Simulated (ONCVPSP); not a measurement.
# Co: generating and testing an ONCV potential

Do these settings give a usable potential? It is generated, then checked for transferability, scattering, ghosts and hardness.

Method: ONCVPSP 4.0.1.1 (patched build), PBE, scalar-relativistic.

**1. The atom and the settings**

Typed settings, in words:

```json
{
 "element": "cobalt (Co, Z = 27)",
 "type": "optimised norm-conserving Vanderbilt (ONCV)",
 "frozen core": "[Ne]",
 "valence charge": "17",
 "reference configuration": "3s2 3p6 3d7 4s2",
 "partial waves": "3s+4s: rc 1.40 bohr, ncon 3, nbas 7, qcut 8 1/bohr, 2 projectors; 3p: rc 0.75 bohr, ncon 3, nbas 7, qcut 10.1 1/bohr, 2 projectors, debl 0.4 Ha; 3d: rc 1.30 bohr, ncon 4, nbas 9, qcut 12.1 1/bohr, 2 projectors, debl 2.6 Ha",
 "local potential": "polynomial inside 0.65 bohr (lpopt 5, dvloc0 0 Ha)",
 "core correction": "not asked for"
}
```

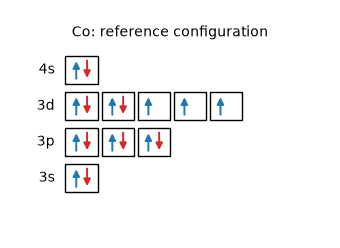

The outer shells as boxes. The arrows follow Hund's rule for the drawing; the calculation itself is spin-unpolarised.

**2. Generation**

File Co.dat:

```
# ATOM AND REFERENCE CONFIGURATION
# atsym  z   nc   nv     iexc    psfile
  Co 27.00    3    4        4      upf
#
#   n    l    f
    1    0    2.00
    2    0    2.00
    2    1    6.00
    3    0    2.00
    3    1    6.00
    3    2    7.00
    4    0    2.00
#
# PSEUDOPOTENTIAL AND OPTIMIZATION
# lmax
    2
#
#   l,   rc,      ep,       ncon, nbas, qcut
    0    1.40    0.00    3    7    8.00
    1    0.75    0.00    3    7   10.10
    2    1.30    0.00    4    9   12.10
#
# LOCAL POTENTIAL
# lloc, lpopt,  rc(5),   dvloc0
    4    5    0.65    0.00
#
# VANDERBILT-KLEINMAN-BYLANDER PROJECTORs
# l, nproj, debl
    0    2    3.70
    1    2    0.40
    2    2    2.60
#
# MODEL CORE CHARGE
# icmod, fcfact, rcfact
    0    0.00    0.00
#
# LOG DERIVATIVE ANALYSIS
# epsh1, epsh2, depsh
   -5.00    5.00    0.04
#
# OUTPUT GRID
# rlmax, drl
    6.00    0.01
#
# TEST CONFIGURATIONS
# ncnf
    4
# nvcnf
#   n    l    f
    4
    3    0    2.00
    3    1    6.00
    3    2    7.00
    4    0    1.00
#
    4
    3    0    2.00
    3    1    6.00
    3    2    7.00
    4    0    0.00
#
    4
    3    0    2.00
    3    1    6.00
    3    2    6.00
    4    0    0.00
#
    4
    3    0    1.00
    3    1    6.00
    3    2    7.00
    4    0    2.00
#
```

Command:

```console
$ oncvpsp.x < Co.dat > Co.out
```

The output, Co.out (without the consistency checks and plot data):

```text
ONCVPSP  (Optimized Norm-Conservinng Vanderbilt PSeudopotential)
scalar-relativistic version 4.0.1.1, modified

#   n    l    f        energy (Ha)
    1    0    2.00    -2.7904129E+02
    2    0    2.00    -3.3037771E+01
    2    1    6.00    -2.8294827E+01
    3    0    2.00    -3.7633027E+00
    3    1    6.00    -2.4121014E+00
    3    2    7.00    -3.0149814E-01
    4    0    2.00    -2.0102196E-01

Reference configufation results
  iterations    28
  all-electron total energy (Ha)   -1.39314596D+03

Begin loop to  construct optimized pseudo wave functions
and semi-local pseudopoentials for all angular momenta

Calculating optimized projector #   1

 for l=   0

    Fraction of norm inside rc  0.967258
    Optimizing pswf for qcut=   8.01 a_B^-1,  ecut=  32.08 Ha
    Residual kinetic energy error=  2.45D-06 Ha

    Energy error per electron        Cutoff
         Ha          eV             Ha
         0.01000     0.27211       10.32
         0.00100     0.02721       13.41
         0.00010     0.00272       22.34
         0.00001     0.00027       28.51

Calculating optimized projector #   2

 for l=   0

    Fraction of norm inside rc  0.052276
    Optimizing pswf for qcut=   8.01 a_B^-1,  ecut=  32.08 Ha
    Residual kinetic energy error=  4.03D-06 Ha

    Energy error per electron        Cutoff
         Ha          eV             Ha
         0.01000     0.27211        7.57
         0.00100     0.02721       10.97
         0.00010     0.00272       23.47
         0.00001     0.00027       29.80

WARNING wellstate: negative energy specified for n= 4 l=  1
WARNING scattering state with energy  0.25000000
WARNING will be used for the first projector

   Wellstate for l =  1  n =  4
     eigenvalue =   0.2500
     asymptotic potential =   0.7500
     half-point radius =  3.3399

Calculating optimized projector #   1

 for l=   1

    Fraction of norm inside rc  0.471156
    Optimizing pswf for qcut=  10.08 a_B^-1,  ecut=  50.78 Ha
    Residual kinetic energy error=  1.22D-03 Ha

    Energy error per electron        Cutoff
         Ha          eV             Ha
         0.01000     0.27211       27.25
         0.00100     0.02721       55.54
         0.00010     0.00272      278.24

Calculating optimized projector #   2

 for l=   1

    Fraction of norm inside rc  0.036989
    Optimizing pswf for qcut=  10.08 a_B^-1,  ecut=  50.78 Ha
    Residual kinetic energy error=  1.43D-04 Ha

    Energy error per electron        Cutoff
         Ha          eV             Ha
         0.01000     0.27211       21.18
         0.00100     0.02721       29.17
         0.00010     0.00272       58.25
         0.00001     0.00027      370.32

   Wellstate for l =  2  n =  5
     eigenvalue =   2.2985
     asymptotic potential =   2.7985
     half-point radius =  3.2936

Calculating optimized projector #   1

 for l=   2

    Fraction of norm inside rc  0.733352
    Optimizing pswf for qcut=  12.11 a_B^-1,  ecut=  73.27 Ha
    Residual kinetic energy error=  3.33D-06 Ha

    Energy error per electron        Cutoff
         Ha          eV             Ha
         0.01000     0.27211       48.35
         0.00100     0.02721       57.45
         0.00010     0.00272       64.23
         0.00001     0.00027       70.13

Calculating optimized projector #   2

 for l=   2

    Fraction of norm inside rc  0.076075
    Optimizing pswf for qcut=  12.11 a_B^-1,  ecut=  73.27 Ha
    Residual kinetic energy error=  9.18D-06 Ha

    Energy error per electron        Cutoff
         Ha          eV             Ha
         0.01000     0.27211       46.91
         0.00100     0.02721       57.87
         0.00010     0.00272       66.04
         0.00001     0.00027       73.66

Construct Vanderbilt / Kleinmman-Bylander projectors

B matrix Hermiticity error, ll=   0
   1   2    3.5144E-04

  Orthonormal projector coefficients  1.9197E+01  2.0851E+00

B matrix Hermiticity error, ll=   1
   1   2    3.1898E-04

  Orthonormal projector coefficients  1.4972E+01  3.5278E+00

B matrix Hermiticity error, ll=   2
   1   2   -2.4811E-04

  Orthonormal projector coefficients -5.1713E+00 -4.0323E+00

Pseudoatom total energy -144.439599

Diagnostic tests using Vanderbilt-Kleinman-Bylander pseudopotentials
  1 or more projectors used as specified by nproj input data

   l    rcore       rmatch      e in        delta e   norm test  slope test

   0   1.4015675   1.4441222  -3.7633027   0.0000132   1.0002095   1.0001899
   0   1.4015675   1.4441222  -0.2010220   0.0000067   1.0000499   1.0000210

   1   0.7523571   0.7752003  -2.4121014   0.0001066   1.0001878   1.0005114
   1   0.7523571   0.7752003   0.2500000   0.0004886   1.0004785   1.0004785

   2   1.3044825   1.3440894  -0.3014981  -0.0000042   1.0001044   1.0001134
   2   1.3044825   1.3440894   2.2985018   0.0000459   1.0002648   1.0002648

 Testing for bound ghosts
   n   l    E NL Schr. Eq   E Basis Diag.   E Cutoff

   1   0       -3.763290       -3.763295     96.98
   2   0       -0.201015       -0.100298     96.98

   2   1       -2.411995       -2.395904    390.93

   3   2       -0.301502       -0.296314    260.47

 Testing for highly-localized positive-energy ghosts
       l    <radius>/rc     E Basis Diag.   E Cutoff

       0        0.834070        7.869783     96.98  WARNING - GHOST(+)

Test configuration 0

   n   l     f        eae           eps        diff
   1   0  2.0000 -279.04129361
   2   0  2.0000  -33.03777093
   2   1  6.0000  -28.29482653
   3   0  2.0000   -3.76330270   -3.76328952    1.32D-05
   3   1  6.0000   -2.41210144   -2.41199481    1.07D-04
   3   2  7.0000   -0.30149814   -0.30150235   -4.21D-06
   4   0  2.0000   -0.20102196   -0.20101530    6.66D-06

    Total energies and differences
      AE_ref= -1.39314596D+03  AE_tst= -1.39314596D+03  dif=  0.00D+00
      PS_ref= -1.44439599D+02  PS_tst= -1.44439599D+02  dif=  8.53D-14
      PSP excitation error= -8.53D-14

Test configuration 1

   n   l     f        eae           eps        diff
   1   0  2.0000 -279.36759378
   2   0  2.0000  -33.35691557
   2   1  6.0000  -28.61456758
   3   0  2.0000   -4.08745788   -4.08731711    1.41D-04
   3   1  6.0000   -2.73676600   -2.73666460    1.01D-04
   3   2  7.0000   -0.62324404   -0.62348715   -2.43D-04
   4   0  1.0000   -0.46903058   -0.46894172    8.89D-05

    Total energies and differences
      AE_ref= -1.39314596D+03  AE_tst= -1.39281409D+03  dif=  3.32D-01
      PS_ref= -1.44439599D+02  PS_tst= -1.44107739D+02  dif=  3.32D-01
      PSP excitation error=  7.85D-06

Test configuration 2

   n   l     f        eae           eps        diff
   1   0  2.0000 -279.74961545
   2   0  2.0000  -33.72818336
   2   1  6.0000  -28.98672406
   3   0  2.0000   -4.46431717   -4.46418504    1.32D-04
   3   1  6.0000   -3.11384592   -3.11387506   -2.91D-05
   3   2  7.0000   -0.99457889   -0.99522459   -6.46D-04

    Total energies and differences
      AE_ref= -1.39314596D+03  AE_tst= -1.39219723D+03  dif=  9.49D-01
      PS_ref= -1.44439599D+02  PS_tst= -1.43490983D+02  dif=  9.49D-01
      PSP excitation error=  1.08D-04

Test configuration 3

   n   l     f        eae           eps        diff
   1   0  2.0000 -280.48161099
   2   0  2.0000  -34.48219464
   2   1  6.0000  -29.73874515
   3   0  2.0000   -5.17238321   -5.17499784   -2.61D-03
   3   1  6.0000   -3.81319088   -3.81362719   -4.36D-04
   3   2  6.0000   -1.65982375   -1.65844031    1.38D-03

    Total energies and differences
      AE_ref= -1.39314596D+03  AE_tst= -1.39087905D+03  dif=  2.27D+00
      PS_ref= -1.44439599D+02  PS_tst= -1.42172789D+02  dif=  2.27D+00
      PSP excitation error=  1.00D-04

Test configuration 4

   n   l     f        eae           eps        diff
   1   0  2.0000 -279.82367258
   2   0  2.0000  -33.72602282
   2   1  6.0000  -28.99104359
   3   0  1.0000   -4.38331476   -4.40297289   -1.97D-02
   3   1  6.0000   -3.02415054   -3.03398125   -9.83D-03
   3   2  7.0000   -0.87496171   -0.87828569   -3.32D-03
   4   0  2.0000   -0.53787769   -0.53800708   -1.29D-04

    Total energies and differences
      AE_ref= -1.39314596D+03  AE_tst= -1.38908507D+03  dif=  4.06D+00
      PS_ref= -1.44439599D+02  PS_tst= -1.40368373D+02  dif=  4.07D+00
      PSP excitation error= -1.03D-02
```

It took 2.7 s on 1 thread of Intel Xeon 6975P-C, shared host.

The projector energies used in the p channel were -2.412, 0.250 Ha; the program set a typed value aside.

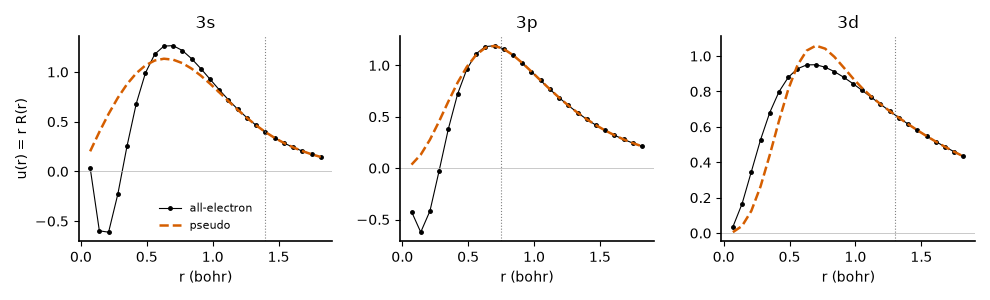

Bound waves of the atom and their pseudo partners (3s, 3p, 3d), with the matching radii dotted. The curves join 26 sampled radii, too few to resolve the innermost nodes.

**3. Transferability, from the output's test configurations**

Excitation and ionisation energies from 3s2 3p6 3d7 4s2, with the error of the potential.

```csv
valence configuration,charge,ΔE all-electron (eV),error AE − PS (meV)
3s2 3p6 3d7 4s1,+1,9.031,+0.2
3s2 3p6 3d7 4s0,+2,25.816,+2.9
3s2 3p6 3d6 4s0,+3,61.686,+2.7
3s1 3p6 3d7 4s2,+1,110.503,-280
```

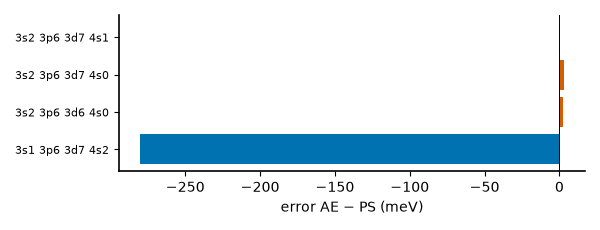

Error of the potential in each test configuration.

**4. Scattering by logarithmic derivatives**

Taken from the files of the generation run. The phase is arctan(r·R′/R) of the radial function R, unwrapped, with energies in Ha. A pole is an energy at which the radial function vanishes at the test radius. The pseudo phase is shifted by a multiple of π to meet the all-electron one at the reference energy. Levels narrower than the energy grid can be missing from the poles. The last column is the largest difference on the grid between −0.5 and +0.5 Ha.

| channel | radius (bohr) | reference (Ha) | poles AE | poles PS | window around the reference with phases within 0.05 rad (Ha) | largest difference near zero (rad) |
| --- | --- | --- | --- | --- | --- | --- |
| s | 1.42 | -0.20 | -3.40 | -3.40 | the whole range | 0.000 |
| p | 0.76 | -2.41 | none | none | the whole range | 0.000 |
| d | 1.32 | -0.30 | 0.64 | 0.64 | the whole range | 0.000 |

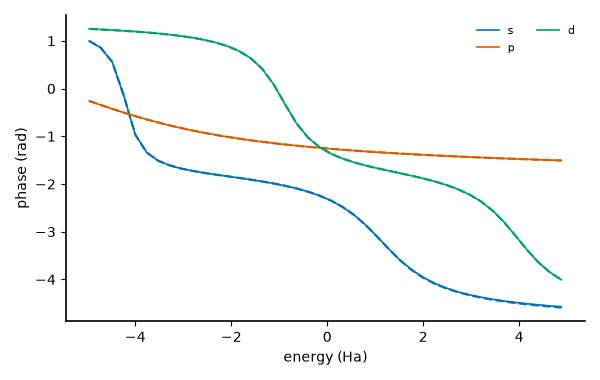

Phases by channel: all-electron solid, pseudo dashed.

**5. Plane-wave cutoff and ghosts**

Read off the output, the cutoffs (Ha) at which the residual kinetic energy of the hardest occupied pseudo-wave falls to 1 and 0.1 mHa per electron: 57 Ha and 278 Ha.

The program's own ghost test: no bound ghost flagged; GHOST(+) flagged for s at 214.1 eV.

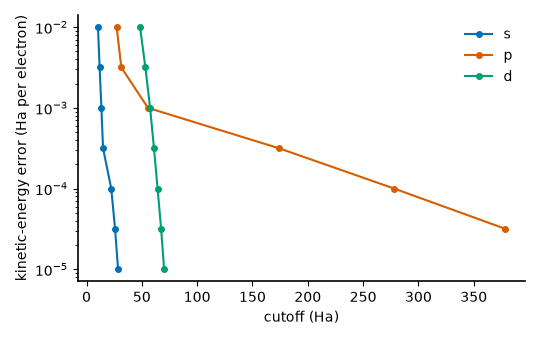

Convergence profile of the first projector's wave in each channel.

**6. What came out**

| quantity | value |
| --- | --- |
| cutoffs for 1 and 0.1 mHa per electron, occupied waves | 57 Ha and 278 Ha |
| bound ghosts | none found |
| GHOST(+) flags | s at 214 eV |
| largest test error (AE − PS) | -280 meV, for 3s1 3p6 3d7 4s2 |
| largest phase difference near zero energy, channels read | 0.000 rad |
| projector energies reset by the program | p: -2.412, 0.250 Ha |

The worst unpolarised test, 3s1 3p6 3d7 4s2, is off by 280 meV on 110.5 eV; by total energies transferability rates as fair for so large an energy. That test lies far up in energy; among those under 40 eV, nearer to bonding, the largest error is 2.9 meV. It counts as hard, with 57 Ha needed at the looser tolerance. The tighter tolerance needs 278 Ha, and converged work needs a cutoff nearer that. It is free of bound ghosts as far as tested. Near zero energy the phases of the channels with partial waves agree within 0.001 rad. The program also flags highly localised states, GHOST(+) (s).
